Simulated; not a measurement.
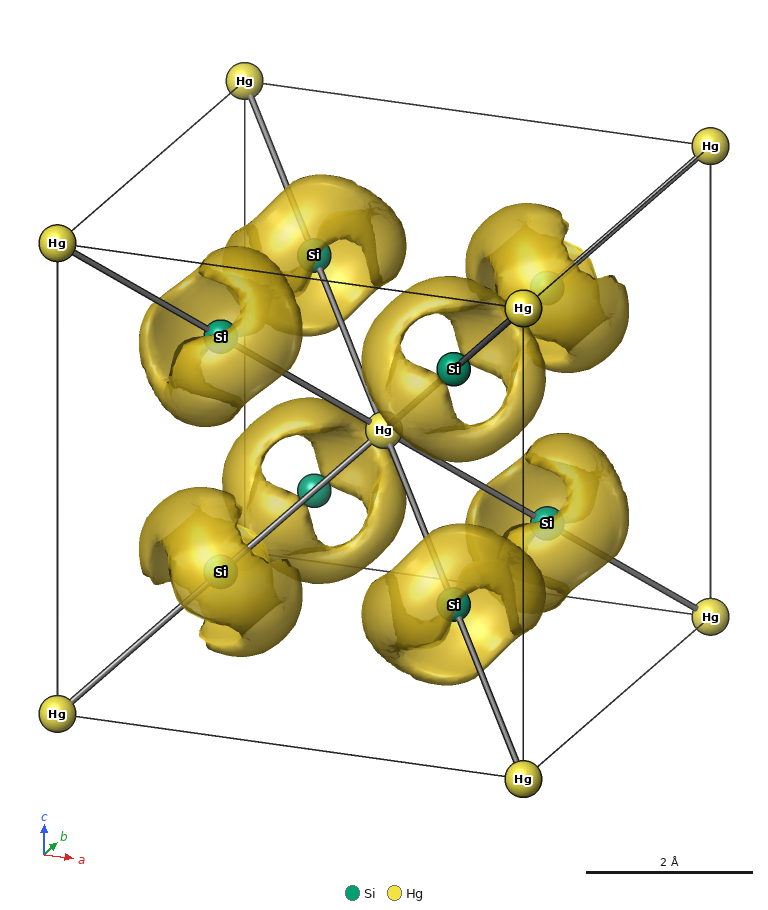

The picture shows: Si4Hg. Isosurface of the ELF at 0.75 (yellow), seen at an oblique angle. Core shells and regions of very low density are left out. Sticks mark near contacts.

Space group Im-3m; a structure generated by program, which may or may not match a known phase.

Theory: DFT PBE, scalar-relativistic, plane waves, PAW.

In a PAW calculation such maps are meaningful between the atoms, not at the nuclei.

Q: Describe the localisation domains.

A: At this value the surface marks out eight regions wrapped around Si (the valence shell of each), counted in one cell of 10 atoms. Regions shared between cells count once.

Values along some short contacts:
Si–Hg (2.62 Å): the ELF peaks at about 0.75 in the valence shell of Si, 0.9 Å from its nucleus, and drops to about 0.30 between the two atoms.

Cost: the PBE cell relaxation behind this (5 atoms in its input) took 33 s of wall time on one thread of Arm Neoverse V1, with a peak memory of 0.41 GiB. The host was shared, so the time is rough. The program was a development build.
